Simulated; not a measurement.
# Band gap in an electric field: 1T-SrCl₂ five layers, AA

Runs of 1T-SrCl₂ five layers, AA, by LDA; each point is a run of its own.

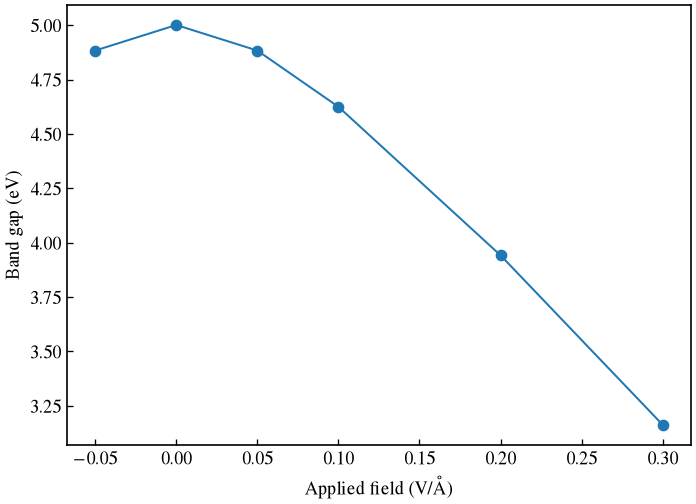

Without a field the gap is 5.00 eV; at 0.3 V/Å it is 3.16 eV.

Values given without a source come from calculations.

Wall times in the study that this comes from, which may hold more runs than are used here (LDA, SrCl2, 15 atoms, k-mesh 12×12×1, cutoff 420 eV), all on 4 threads of Arm Neoverse V1, shared host:

| run | runs | wall time |
| --- | --- | --- |
| SCF, bands and DOS | 2 | 1.8 to 2 min each |
| SCF and bands | 4 | 93 to 97 s each |
